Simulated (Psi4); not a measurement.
**P2H4: field calculation**

System: P2H4.
Method: CEPA(3)/aug-cc-pV(D+d)Z, RHF, in an applied electric field (Psi4 1.11).

The geometry comes from this level: GFN2-xTB.

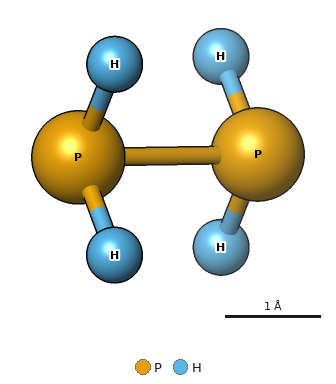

Figure 1. The structure as given in the input (ball-and-stick view, seen at an oblique angle). Bond lengths as drawn: H–P 1.40 Å and P–P 2.15 Å.

**Input file (job.dat)**
```
memory 1600 mb

molecule {
  P     -0.283120    -0.174900    -1.025310
  P      0.283570     0.173040     1.022920
  H     -1.638040     0.064280    -0.786220
  H     -0.441740    -1.549570    -0.845880
  H      1.639250    -0.062150     0.789640
  H      0.440080     1.549300     0.844850
  symmetry c1
  no_reorient
  no_com
}

set scf_type pk
set freeze_core true
set perturb_h true
set perturb_with dipole
set perturb_dipole [0.005, -0.0, -0.0]

result, w = energy("cepa(3)/aug-cc-pV(D+d)Z", return_wfn=True)
```

Machine: 1 thread of AMD EPYC (Zen 3), 16 GiB of memory available, shared host.

Launch command:
```bash
psi4 job.dat job.out -n 1
```

**What the program printed**
```
Psi4 1.11 release

   => Loading Basis Set <=

    Name: AUG-CC-PV(D+D)Z
    Role: ORBITAL
    Keyword: BASIS

         ---------------------------------------------------------
                                   SCF
                              RHF Reference
                        1 Threads,   1525 MiB Core
         ---------------------------------------------------------

  ==> Geometry <==

    Molecular point group: c1
    Full point group: C1

    Geometry (in Angstrom), charge = 0, multiplicity = 1:

       Center              X                  Y                   Z               Mass
    ------------   -----------------  -----------------  -----------------  -----------------
         P           -0.283120000000    -0.174900000000    -1.025310000000    30.973761998420
         P            0.283570000000     0.173040000000     1.022920000000    30.973761998420
         H           -1.638040000000     0.064280000000    -0.786220000000     1.007825032230
         H           -0.441740000000    -1.549570000000    -0.845880000000     1.007825032230
         H            1.639250000000    -0.062150000000     0.789640000000     1.007825032230
         H            0.440080000000     1.549300000000     0.844850000000     1.007825032230

  Running in c1 symmetry.

  Rotational constants: A =      2.23564  B =      0.20788  C =      0.20635 [cm^-1]
  Rotational constants: A =  67022.79885  B =   6232.11267  C =   6186.34640 [MHz]
  Nuclear repulsion =   91.209790874637093

  Charge       = 0
  Multiplicity = 1
  Electrons    = 34
  Nalpha       = 17
  Nbeta        = 17

  ==> Algorithm <==

  SCF Algorithm Type is PK.
  DIIS enabled.
  MOM disabled.
  Fractional occupation disabled.
  Guess Type is SAD.
  Energy threshold   = 1.00e-08
  Density threshold  = 1.00e-08
  Integral threshold = 1.00e-12

  ==> Primary Basis <==

  Basis Set: AUG-CC-PV(D+D)Z
    Blend: AUG-CC-PV(D+D)Z
    Number of shells: 44
    Number of basis functions: 100
    Number of Cartesian functions: 106
    Spherical Harmonics?: true
    Max angular momentum: 2

  ==> Integral Setup <==

  Using in-core PK algorithm.
   Calculation information:
      Number of atoms:                   6
      Number of AO shells:              44
      Number of primitives:            136
      Number of atomic orbitals:       106
      Number of basis functions:       100

      Integral cutoff                 1.00e-12
      Number of threads:                 1

  Performing in-core PK
  Using 25507550 doubles for integral storage.
  We computed 490523 shell quartets total.
  Whereas there are 490545 unique shell quartets.

  ==> DiskJK: Disk-Based J/K Matrices <==

    J tasked:                  Yes
    K tasked:                  Yes
    wK tasked:                  No
    Memory [MiB]:             1144
    Schwarz Cutoff:          1E-12

  Perturbing V by 0.005000 mu(x).
  Minimum eigenvalue in the overlap matrix is 2.5089875724E-04.
  Reciprocal condition number of the overlap matrix is 2.9672972060E-05.
    Using symmetric orthogonalization.

  ==> Pre-Iterations <==

  SCF Guess: Superposition of Atomic Densities via on-the-fly atomic UHF (no occupation information).

   -------------------------
    Irrep   Nso     Nmo
   -------------------------
     A        100     100
   -------------------------
    Total     100     100
   -------------------------

  ==> Iterations <==

                        Total Energy        Delta E     RMS |[F,P]|

   @RHF iter SAD:  -683.50700798783532   -6.83507e+02   0.00000e+00
   @RHF iter   1:  -683.75829624246205   -2.51288e-01   1.93594e-03 ADIIS/DIIS
   @RHF iter   2:  -683.79886489097123   -4.05686e-02   6.03916e-04 ADIIS/DIIS
   @RHF iter   3:  -683.80344668989414   -4.58180e-03   2.26512e-04 ADIIS/DIIS
   @RHF iter   4:  -683.80431497439008   -8.68284e-04   5.67992e-05 DIIS
   @RHF iter   5:  -683.80436582321738   -5.08488e-05   1.40878e-05 DIIS
   @RHF iter   6:  -683.80436974871679   -3.92550e-06   2.54102e-06 DIIS
   @RHF iter   7:  -683.80436988564293   -1.36926e-07   4.29151e-07 DIIS
   @RHF iter   8:  -683.80436988891518   -3.27225e-09   1.10385e-07 DIIS
   @RHF iter   9:  -683.80436988914175   -2.26578e-10   2.97267e-08 DIIS
   @RHF iter  10:  -683.80436988916438   -2.26237e-11   8.55128e-09 DIIS
  Energy and wave function converged.

  ==> Post-Iterations <==

    Orbital Energies [Eh]
    ---------------------

    Doubly Occupied:

       1A    -79.952575     2A    -79.949162     3A     -7.495253
       4A     -7.491970     5A     -5.388973     6A     -5.388862
       7A     -5.387487     8A     -5.385747     9A     -5.385688
      10A     -5.384271    11A     -0.922365    12A     -0.782172
      13A     -0.562438    14A     -0.500367    15A     -0.466703
      16A     -0.453272    17A     -0.338453

    Virtual:

      18A      0.020079    19A      0.047793    20A      0.055243
      21A      0.074321    22A      0.090640    23A      0.098448
      24A      0.102822    25A      0.118781    26A      0.127796
      27A      0.135633    28A      0.162544    29A      0.181545
      30A      0.189848    31A      0.200089    32A      0.210334
      33A      0.218666    34A      0.274162    35A      0.284378
      36A      0.309176    37A      0.315179    38A      0.350751
      39A      0.393530    40A      0.402800    41A      0.410228
      42A      0.452155    43A      0.461602    44A      0.467408
      45A      0.471877    46A      0.480891    47A      0.485219
      48A      0.508864    49A      0.526881    50A      0.536107
      51A      0.552140    52A      0.555867    53A      0.601924
      54A      0.620983    55A      0.630552    56A      0.668182
      57A      0.791046    58A      0.795250    59A      0.805724
      60A      0.841990    61A      0.868115    62A      0.926104
      63A      0.947481    64A      0.953549    65A      0.959897
      66A      0.975946    67A      0.983188    68A      1.015558
      69A      1.021915    70A      1.045569    71A      1.129565
      72A      1.144399    73A      1.255855    74A      1.276826
      75A      1.289049    76A      1.318520    77A      1.537461
      78A      1.621404    79A      1.801482    80A      1.848518
      81A      1.862320    82A      1.962446    83A      1.996868
      84A      2.026680    85A      2.035979    86A      2.068374
      87A      2.363558    88A      2.373194    89A      2.388429
      90A      2.400260    91A      4.348301    92A      4.361686
      93A      4.403274    94A      4.410117    95A      4.432752
      96A      4.481294    97A      4.494995    98A      4.511116
      99A      4.550335   100A      4.623630

    Final Occupation by Irrep:
              A
    DOCC [    17 ]
    NA   [    17 ]
    NB   [    17 ]

  @RHF Final Energy:  -683.80436988916438

   => Energetics <=

    Nuclear Repulsion Energy =             91.2097908746370933
    One-Electron Energy =               -1127.5568049979092393
    Two-Electron Energy =                 352.5426442341077973
    Total Energy =                       -683.8043698891643771

Computation Completed

Properties will be evaluated at   0.000000,   0.000000,   0.000000 [a0]

Properties computed using the SCF density matrix

 Multipole Moments:

 ------------------------------------------------------------------------------------
     Multipole            Electronic (a.u.)      Nuclear  (a.u.)        Total (a.u.)
 ------------------------------------------------------------------------------------

 L = 1.  Multiply by 2.5417464519 to convert [e a0] to [Debye]
 Dipole X            :         -0.2593094            0.0119053           -0.2474041
 Dipole Y            :          0.0400118           -0.0492085           -0.0091967
 Dipole Z            :          0.0305115           -0.0632302           -0.0327187
 Magnitude           :                                                    0.2497277

 ------------------------------------------------------------------------------------

	total time  =         11 seconds =       0.18 minutes
 MINTS: Wrapper to libmints.

   Calculation information:
      Number of threads:                 1
      Number of atoms:                   6
      Number of AO shells:              44
      Number of SO shells:              44
      Number of primitives:            136
      Number of atomic orbitals:       106
      Number of basis functions:       100

      Number of irreps:                  1
      Integral cutoff                 1.00e-12
      Number of functions per irrep: [ 100 ]

 OEINTS: Overlap, kinetic, potential, dipole, and quadrupole integrals
         stored in file 35.

      Computing two-electron integrals...done
      Computed 12488686 non-zero two-electron integrals.
        Stored in file 33.

        ==> Transform all two-electron integrals <==

	Presorting SO-basis two-electron integrals.
	Sorting File: SO Ints (nn|nn) nbuckets = 1
	Constructing frozen core operators
	Starting first half-transformation.
	Sorting half-transformed integrals.
	First half integral transformation complete.
	Starting second half-transformation.
	Two-electron integral transformation complete.

	total time  =          8 seconds =       0.13 minutes

        **********************************************************
        *                                                        *
        *                   CCSD Integral Sort                   *
        *                                                        *
        **********************************************************

        CC integral sort will use                    556.28 mb

        Number of (ab|cd) temporary files:                2
        Number of (ab|ci) temporary files:                3
        Starting temporary file number:                 270

        Initial sort........done.

        Sort (IJ|KL)........done.
        Sort (IJ|KA) 1/2....done.
        Sort (IJ|KA) 2/2....done.
        Sort (IA|JB)........done.
        Sort (IJ|AB)........done.
        Sort (IA|BC) 1/3....done.
        Sort (IA|BC) 2/3....done.
        Sort (IA|BC) 3/3....done.
        Sort (AB|CD) 1/2....done.
        Sort (AB|CD) 2/2....done.

	total time  =          4 seconds =       0.07 minutes

        *******************************************************
        *                                                     *
        *                       CEPA(3)                       *
        *        Coupled Electron Pair Approximation          *
        *                                                     *
        *                                                     *
        *******************************************************

  ==> Input parameters <==

        Freeze core orbitals?                 yes
        Use frozen natural orbitals?           no
        r_convergence:                  1.000e-07
        e_convergence:                  1.000e-06
        Number of DIIS vectors:                 8
        Number of frozen core orbitals:        10
        Number of active occupied orbitals:     7
        Number of active virtual orbitals:     83
        Number of frozen virtual orbitals:      0

  ==> Memory <==

        available memory =                           1525.88 mb
        minimum memory requirements for QCISD =         7.85 mb
        (T) algorithm:                                  5.39 mb (low-memory)
        memory requirements for QCISD(T) =              5.39 mb

  ==> Define tiling <==

        v(ab,cd) diagrams will be evaluated in   1 blocks.
        v(ab,ci) diagrams will be evaluated in   1 blocks over ov2.
        v(ab,ci) diagrams will be evaluated in   1 blocks over ov.

  Allocate cpu memory (   100.56 mb).....done.
  Initialize cpu memory..................done.

  Begin CEPA(3) iterations

   Iter  DIIS          Energy       d(Energy)          |d(T)|     time
      0   0 1   -0.2656568852   -0.2656568852    0.3168402678        0
      1   1 1   -0.2953743696   -0.0297174844    0.0648798725        1
      2   2 1   -0.3080392009   -0.0126648313    0.0239501714        0
      3   3 1   -0.3091101531   -0.0010709522    0.0068766382        1
      4   4 1   -0.3091674110   -0.0000572579    0.0027346283        1
      5   5 1   -0.3091726528   -0.0000052417    0.0008607976        0
      6   6 1   -0.3091754352   -0.0000027824    0.0003276854        1
      7   7 1   -0.3091779530   -0.0000025178    0.0001205093        0
      8   8 1   -0.3091779232    0.0000000297    0.0000411900        1
      9   8 2   -0.3091772620    0.0000006612    0.0000134486        0
     10   8 3   -0.3091772654   -0.0000000034    0.0000047442        1
     11   8 4   -0.3091773505   -0.0000000851    0.0000015472        1
     12   8 5   -0.3091774126   -0.0000000621    0.0000005297        0
     13   8 6   -0.3091774233   -0.0000000107    0.0000001853        1
     14   8 7   -0.3091774236   -0.0000000002    0.0000000760        1

  CEPA(3) iterations converged!

        OS SCS-MP2 correlation energy:          -0.254801252993
        SS SCS-MP2 correlation energy:          -0.017774169230
        SCS-MP2 correlation energy:             -0.272575422223
      * SCS-MP2 total energy:                 -684.076945311387

        OS MP2 correlation energy:              -0.212334377494
        SS MP2 correlation energy:              -0.053322507689
        MP2 correlation energy:                 -0.265656885183
      * MP2 total energy:                     -684.070026774348

        OS CEPA(3) correlation energy:          -0.256107797858
        SS CEPA(3) correlation energy:          -0.053069625715
        CEPA(3) correlation energy:             -0.309177423574
      * CEPA(3) total energy:                 -684.113547312738

  Total time for CEPA(3) iterations:       6.57 s (user)
                                        1.79 s (system)
                                           9 s (total)

  Time per iteration:                   0.47 s (user)
                                        0.13 s (system)
                                        0.64 s (total)

	total time  =          9 seconds =       0.15 minutes

    Psi4 run time: 0:00:38.93
```

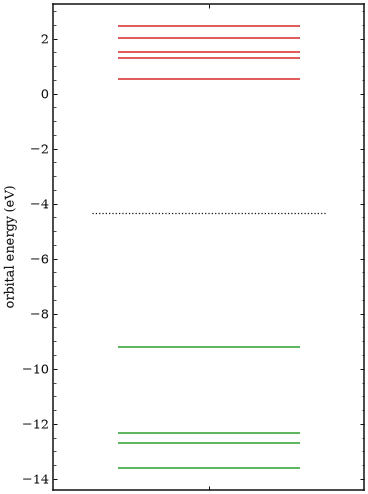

Figure 2. Orbital energies near the frontier (SCF reference); the dotted line parts filled from empty levels, and levels within 0.02 eV of each other stand side by side. Highest filled −9.21 eV, lowest empty 0.55 eV, 9.76 eV apart.

**Key numbers**

| quantity | value |
| --- | --- |
| outcome | converged |
| total energy | −684.113547 hartree |
| SCF energy | −683.804370 hartree |
| MP2 energy | −684.070027 hartree |
| correlation energy | −0.309177 hartree |
| basis functions | 100 |
| HOMO of the SCF reference | −9.21 eV |
| LUMO of the SCF reference | 0.55 eV |
| wall time | 42 s |
| peak memory | 0.94 GiB |
